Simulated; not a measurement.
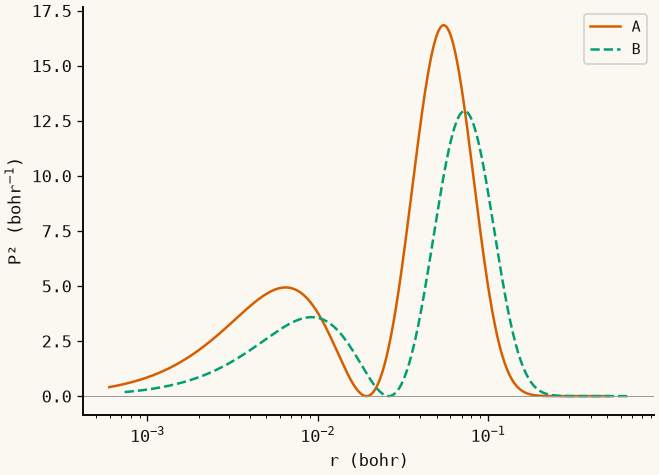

Two nuclei with the same 15 electrons, [Ne] 3s2 3p3 (high spin), were computed: Er⁵³⁺; Po⁶⁹⁺. Method: scalar-relativistic Kohn-Sham, PBE, spin-polarised, spherical densities, point nucleus; computed with the in-house radial solver.

The plot shows P² of the 2s down orbital in both runs (large components where relativistic).

Question: Assign A and B.

Answer: A is Po⁶⁹⁺ (⟨r⟩ = 0.0647 bohr, eigenvalue −22.63 keV); B is Er⁵³⁺ (⟨r⟩ = 0.0854 bohr, eigenvalue −13.38 keV). The larger nuclear charge pulls the orbital in.

Two timed runs behind this needed 0.14 s of wall time each, on one thread (processor not recorded).
